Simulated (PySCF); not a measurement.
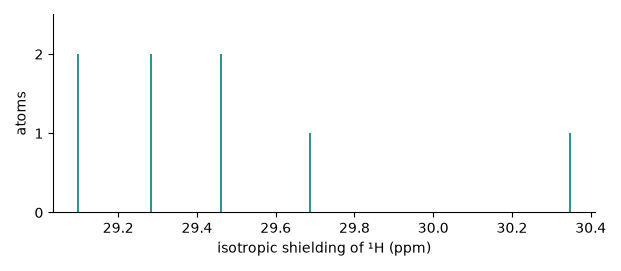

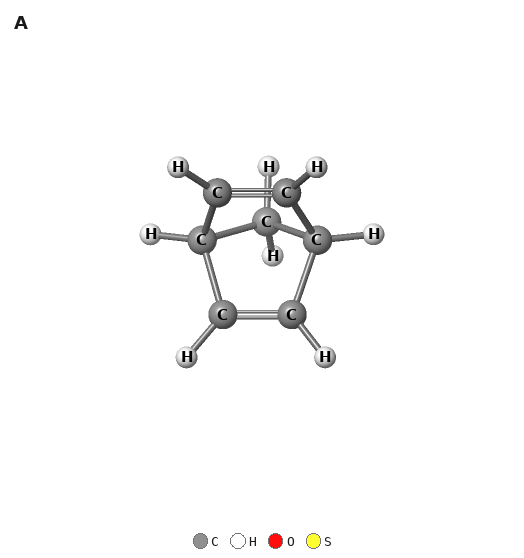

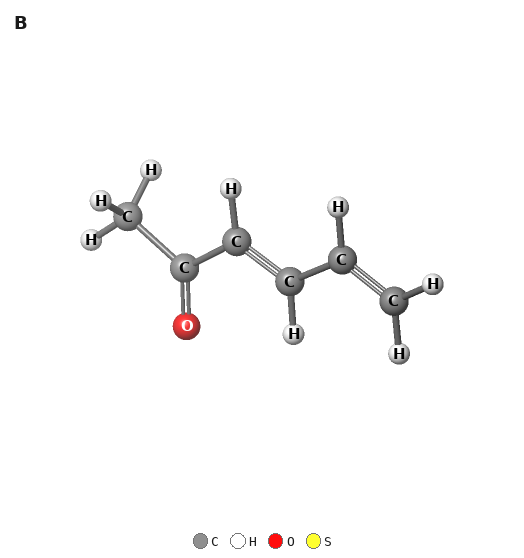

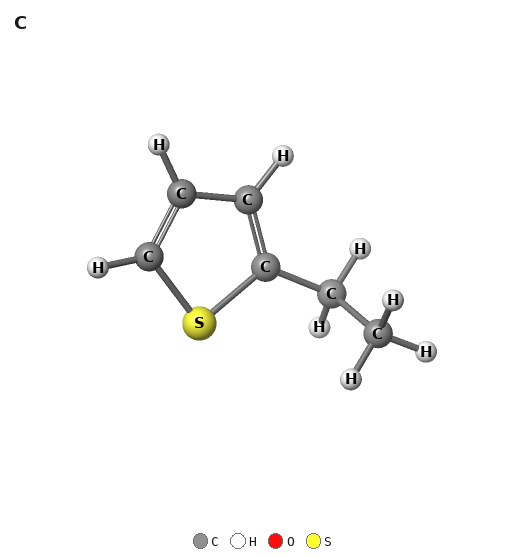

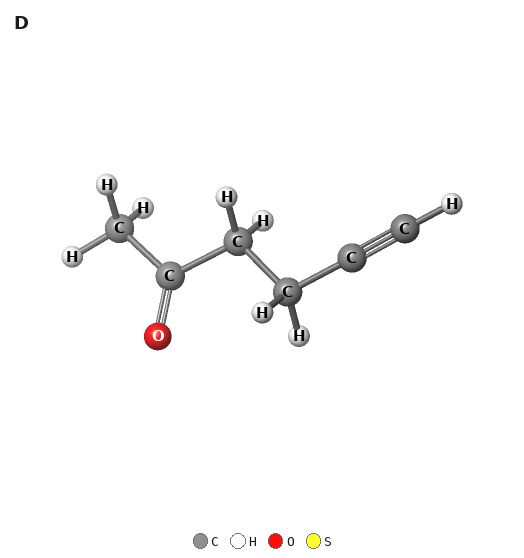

The sticks are computed shieldings of one of the molecules, for one fixed geometry (GFN2-xTB) with near-equal lines merged to their mean. Low shielding means a high chemical shift. Method: GIAO PBE0/pcSseg-1 NMR shielding, non-relativistic, gas phase (PySCF 2.14.0).

Which molecule gives this pattern?

Answer. D, `C#CCCC(C)=O`. Its 8 H atoms give lines at 29.10 (2 atoms), 29.28 (2 atoms), 29.46 (2 atoms), 29.69, 30.35 ppm.

Timing: 4 timed runs behind this (PBE0/pcSseg-1 NMR shielding; inputs of 15 atoms) needed 15 to 25 s of wall time each, on one thread (processor not recorded).
